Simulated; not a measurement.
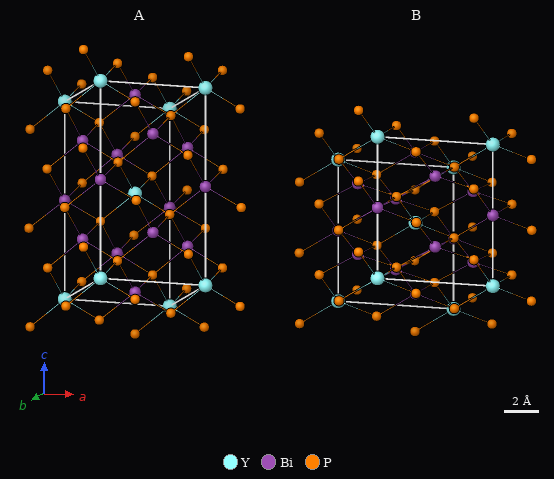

Two geometries of a crystal of YBi₃P₄ (built on the VAg3O4-121 type type), drawn at one scale. One is the start of a relaxation, the other its converged end. The picture is a ball-and-stick view of the conventional cell (2 times the calculation's cell), seen from a free direction. Lengths and directions refer to the drawn axes.

The calculation used DFT, r2SCAN+rVV10, plane waves, PAW. Settings: plane-wave cutoff 500 eV; k-point mesh 6 × 6 × 6; occupations fermi dirac; smearing width 0.03 eV; no spin polarisation; cell and atoms relaxed; force threshold 0.01 eV/Å; at most 120 steps.

### Which geometry has the lower energy?

Structure B is the relaxed one. The largest moves relative to the cell, 0.082 Å, are those of P atoms. Y and Bi stay in place. Cell: a = b 6.528 → 7.176 Å (+9.9 %), c 11.860 → 8.502 Å (−28.3 %). Volume −13.4 %. Near-neighbour distances that change, for instance: P–Y 2.702 → 2.765 Å, Bi–P 2.754 → 2.727 Å, Bi–P 2.764 → 2.787 Å. Among the angles between lasting bonds that change: Bi–P–Bi 113.9° → 137.0°, P–Bi–P 113.9° → 137.0°, P–Y–P 114.4° → 131.9°. The space group stays I-42m (No. 121). The energy falls by 0.128 eV per cell of the calculation in 10 accepted moves (14 points after the start). The largest force component goes from 0.037 to 0.0044 eV/Å. Pressure: 0.82 GPa at the start and 0.01 GPa at the end. The line search rejected the trial steps at points 1, 10, 11 of the run. At 1 point the geometry stayed and the basis and grid were re-selected for the new cell (energy shift of 2.3 meV per cell of the calculation at most each time).

Cost: the r2SCAN+rVV10 relaxation behind this (8 atoms in its input) took 7.3 min on 4 threads of Arm Neoverse V1, with a peak memory of 1.8 GiB. The command was `dft run input.yaml --threads 4 --pin off --max-ram 4608MiB --backend cpu --events-out ev --progress --plain --runs-dir out`. The host was shared, and the program was a development build.
